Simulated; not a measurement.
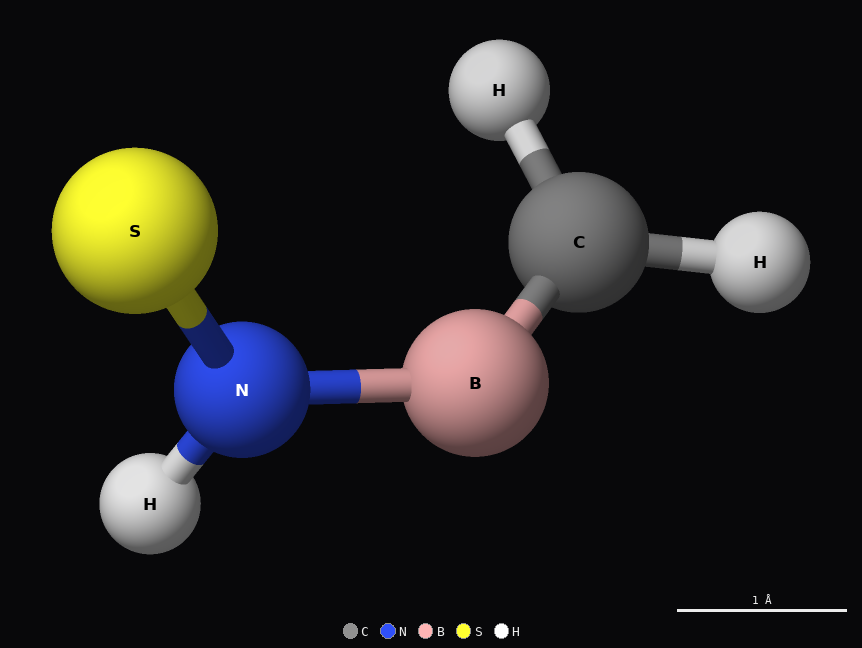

The structure as it stands in the input.

Input file:

```yaml
crystal:
  periodic: [false, false, false]
  atoms:
    - {symbol: C, position_ang: [-0.390226, 1.135841, 0.363839]}
    - {symbol: N, position_ang: [0.506463, -1.017026, -0.426776]}
    - {symbol: B, position_ang: [0.534282, 0.352225, 0.055541]}
    - {symbol: S, position_ang: [0.245277, -2.424186, 0.597570]}
    - {symbol: H, position_ang: [-1.459588, 0.873561, 0.291904]}
    - {symbol: H, position_ang: [-0.176425, 2.144411, 0.747251]}
    - {symbol: H, position_ang: [0.700546, -1.064616, -1.427009]}
basis:
  gaussian: {orbitals: def2-SVPD}
total_charge: -1
hamiltonian: {xc: pbe, dispersion: d4}
relax: {f_tol: 0.03, max_steps: 250}
```

Command:

```sh
dft run in.yaml --threads 2 --pin off --events-out ev --progress --plain --max-ram 4352MiB
```

What the program printed (its end):

```
mean field -14073.60992008 eV, -517.1956251274 hartree, gradient 1.5e-5 eV, S^2 0.000000; 1 other end points of the search recorded, 0 dependent functions left out
the calculation of the forces begins
reference -14073.60996857 eV, -517.1956269095 hartree; 19, 19 occupied and 92, 92 virtual orbitals, 965 factors
Total energy: -14073.76215217 eV, -517.2012195536 hartree
Atom 0 at    -0.562178     1.307569     0.373371 Å, force     0.006752    -0.015860    -0.004814 eV/Å
Atom 1 at     0.522192    -1.131164    -0.404667 Å, force     0.002829    -0.007605    -0.000877 eV/Å
Atom 2 at    -0.013132     0.050464     0.001673 Å, force    -0.012819     0.029134     0.009144 eV/Å
Atom 3 at     0.729268    -2.672342     0.503580 Å, force     0.000941    -0.004184     0.000794 eV/Å
Atom 4 at    -1.632208     1.545319     0.258057 Å, force     0.000842    -0.000458    -0.000105 eV/Å
Atom 5 at     0.042265     2.107661     0.830847 Å, force     0.000065    -0.001044    -0.001141 eV/Å
Atom 6 at     0.874121    -1.207297    -1.360541 Å, force     0.001390     0.000016    -0.003000 eV/Å
Dipole moment:    -0.004253     0.443724    -0.423646 e Å
```

Cost: a run of the calculation behind this (7 atoms in its input) took 21 s of wall time on 2 threads of Arm Neoverse V2. The host was shared with other jobs. The program was a development build.
